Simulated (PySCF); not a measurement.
NMR shielding calculation of C2H8GeO3S

The run: NMR shielding calculation of C2H8GeO3S. Method and program: GIAO PBE0/pcSseg-0 NMR shielding, non-relativistic, gas phase (PySCF 2.14.0).

The geometry comes from this level: GFN2-xTB. Figures and captions count atoms from 1; the log counts them from 0 in places.

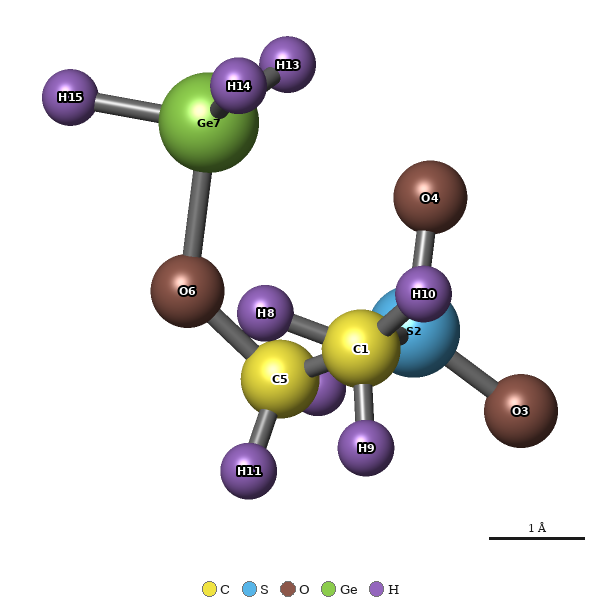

*The input geometry (ball-and-stick view, seen at a tilt; atoms are numbered from 1 in the order of the input). Sticks mark near contacts.*

Key numbers

- outcome: converged
- total energy: −2777.320700 hartree
- HOMO: −7.93 eV
- LUMO: 0.29 eV
- dipole moment: 3.08 D
- isotropic shielding, C: 104.1 to 147.3 ppm
- isotropic shielding, S: 233.9 ppm
- isotropic shielding, O: 134.8 to 362.0 ppm
- isotropic shielding, Ge: 1597.2 ppm
- isotropic shielding, H: 27.7 to 30.8 ppm
- hardware: 1 CPU thread, shared host
- wall time: 20 s
- peak memory: 0.62 GiB

Settings chosen away from the usual ones: PBE0/pcSseg-0. Spin–orbit coupling is left out, which matters for the heavy atoms.

Input file
```
{"job": {"kind": "nmr", "xc": "PBE0", "basis": "pcSseg-0", "pop": true}, "charge": 0, "multiplicity": 1}
C     -1.685395     0.960048     0.020706
S     -0.968943    -0.670535     0.350869
O     -2.024106    -1.638627     0.440057
O     -0.094037    -0.546515     1.499036
C      0.128169    -1.016180    -1.062632
O      1.194971    -0.175902    -0.994579
Ge     2.015927     0.407441     0.506790
H     -0.893186     1.595544    -0.356259
H     -2.477282     0.834624    -0.705807
H     -2.075736     1.348213     0.953135
H     -0.452206    -0.845535    -1.972968
H      0.391152    -2.074472    -0.973565
H      2.470516    -0.692147     1.403798
H      1.290361     1.552427     1.150395
H      3.175382     0.969605    -0.280886
```

The first line tells a small driver script what to run in PySCF; the rest is the geometry in Å.

Launched with:
```bash
OMP_NUM_THREADS=1 python <driver script> task.json out
```

Output
```
coarse grid: 59408 points
cycle   1  E = -2776.9800472258  dE =  7.986e-01  |g| = 1.288e+00  |ddm| = 4.373e+00
cycle   2  E = -2776.1921252530  dE =  7.879e-01  |g| = 2.374e+00  |ddm| = 6.457e+00
cycle   3  E = -2777.3046600773  dE = -1.113e+00  |g| = 2.495e-01  |ddm| = 4.750e+00
cycle   4  E = -2777.3175051852  dE = -1.285e-02  |g| = 1.239e-01  |ddm| = 5.486e-01
cycle   5  E = -2777.3203434195  dE = -2.838e-03  |g| = 4.055e-02  |ddm| = 1.729e-01
cycle   6  E = -2777.3206622210  dE = -3.188e-04  |g| = 8.003e-03  |ddm| = 5.401e-02
cycle   7  E = -2777.3206710188  dE = -8.798e-06  |g| = 4.664e-03  |ddm| = 1.664e-02
cycle   8  E = -2777.3206750929  dE = -4.074e-06  |g| = 5.927e-04  |ddm| = 6.864e-03
final grid: 123800 points
cycle   9  E = -2777.3207002622  dE =  3.885e-08  |g| = 9.934e-04  |ddm| = 2.669e-03
cycle  10  E = -2777.3206996697  dE =  5.925e-07  |g| = 2.023e-03  |ddm| = 4.020e-03
cycle  11  E = -2777.3207004584  dE = -7.888e-07  |g| = 1.511e-04  |ddm| = 2.770e-03
cycle  12  E = -2777.3207004634  dE = -4.949e-09  |g| = 2.794e-05  |ddm| = 2.278e-04
cycle  13  E = -2777.3207004636  dE = -1.933e-10  |g| = 7.296e-06  |ddm| = 4.785e-05
```

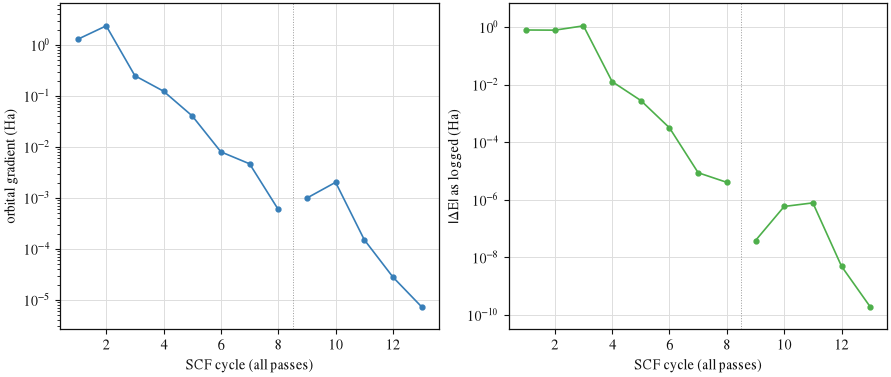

*Convergence of the self-consistent field: orbital gradient and size of the energy change against the SCF cycle. The dotted line marks the change from a coarse to the final integration grid.*

The first 8 cycles use a coarse grid, the final grid takes over at cycle 9, and the field converges after 13 cycles in all.

```
converged SCF energy = -2777.3207004636

GIAO shielding tensors (ppm)
atom      isotropic    diamagn.    paramagn.     s11        s22        s33       span
  0 C      147.281     258.090    -110.809    105.551    132.607    203.686     98.135
  1 S      233.897    1042.589    -808.692     92.122    195.136    414.433    322.311
  2 O      134.764     397.155    -262.391     -1.788    168.163    237.915    239.703
  3 O      151.414     402.703    -251.288     17.196    179.658    257.389    240.194
  4 C      104.056     250.692    -146.636     73.761    102.048    136.359     62.598
  5 O      361.972     397.000     -35.029    267.060    374.608    444.247    177.188
  6 Ge    1597.150    2745.439   -1148.289   1448.140   1500.159   1843.152    395.012
  7 H       29.968      28.555       1.413     24.530     29.938     35.435     10.905
  8 H       30.755      30.246       0.509     26.824     27.575     37.868     11.044
  9 H       30.306      29.578       0.727     26.820     27.804     36.294      9.474
 10 H       27.941      29.282      -1.341     23.952     27.522     32.350      8.398
 11 H       29.080      29.505      -0.425     23.750     28.159     35.331     11.582
 12 H       27.839      28.684      -0.845     21.110     23.902     38.506     17.396
 13 H       27.908      28.420      -0.513     20.448     25.727     37.547     17.100
 14 H       27.661      28.593      -0.932     19.768     23.848     39.366     19.598
```

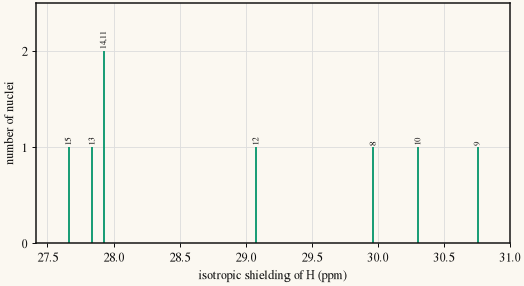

*Isotropic shieldings of the hydrogen nuclei in this fixed geometry, labelled by atom number; shielding grows to the right, so chemical shift grows to the left.*

The least shielded is H15 (27.7 ppm), the most shielded H9 (30.8 ppm).

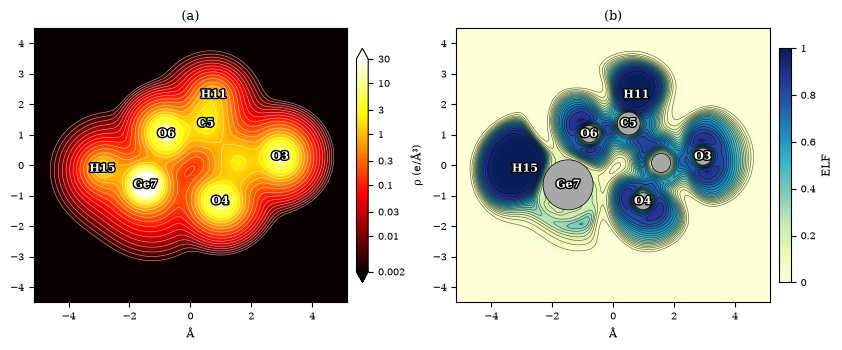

*(a) total electron density; (b) ELF on the plane of atoms O6, Ge7 and H15. Grey discs, where drawn, cover atomic cores.*

Ge–O (1.81 Å): ρ at the midpoint is about 0.84 e/Å³; the ELF peaks at about 0.80 in the valence shell of O, 0.6 Å from its nucleus, and is about 0.25 at the midpoint. Ge–H (1.51 Å): ρ at the midpoint is about 1.1 e/Å³, with its minimum of 0.86 e/Å³ about 1.0 Å from Ge; the ELF climbs to about 1 towards the hydrogen.

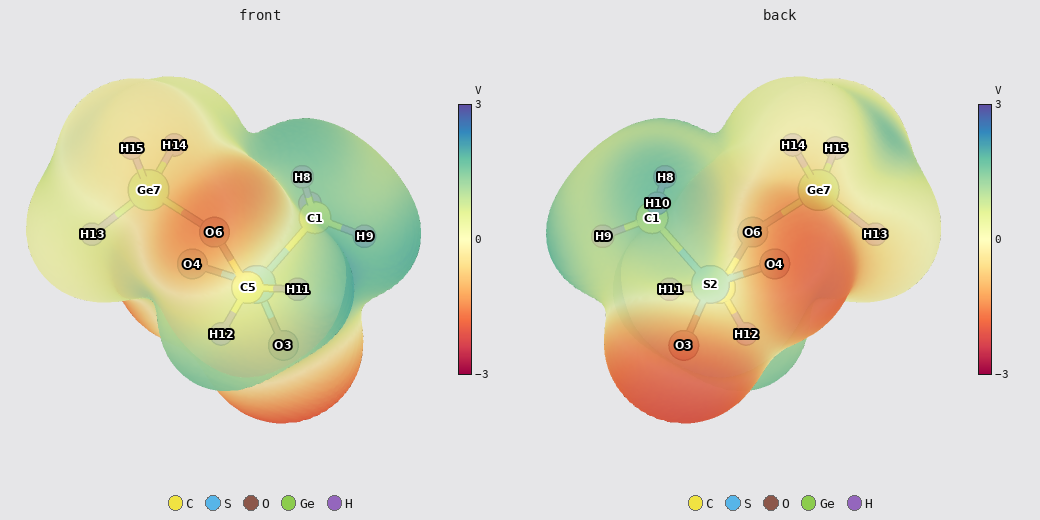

*The molecular electrostatic potential painted on the density surface at 0.002 e/bohr³, seen at a tilt and from behind; red is negative and blue positive.*

Hardware used: one thread of Intel Xeon Platinum 8488C. The machine was shared with other jobs.
